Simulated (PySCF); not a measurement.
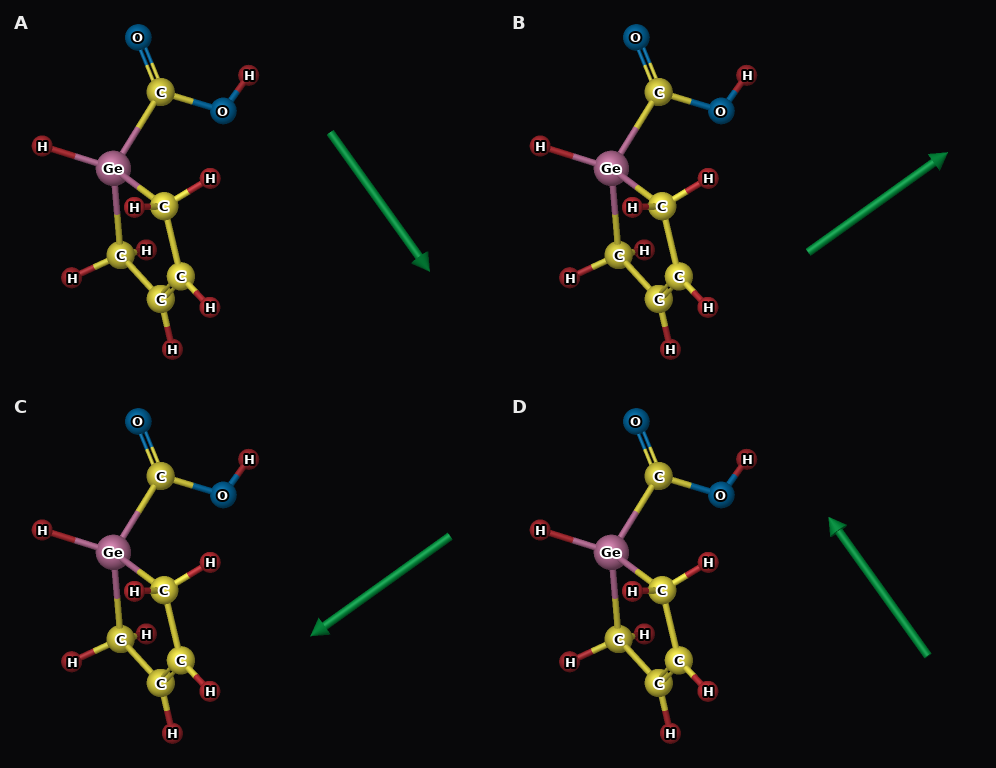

The same molecule four times, each with an arrow. The computed structure is the end point of a GFN2-xTB optimisation. No frequency run is at hand to confirm it as a minimum. Method: ωB97X-D/def2-SVPD, gas phase (PySCF 2.14.0).

Question: Which arrow points along the dipole moment, from the negative to the positive end?

Answer: A. The dipole moment is 2.09 D.

The geometry is semi-empirical. Around Ge such bond lengths and angles can be off by a tenth of an ångström or more and by several degrees, and values that hang on the shape move with them.

Cost: the TDDFT wB97X-D/def2-SVPD run behind this (16 atoms in its input) took 2.6 min of wall time on one thread of Arm Neoverse N1, with a peak memory of 1.1 GiB. The host was shared, so the time is rough.
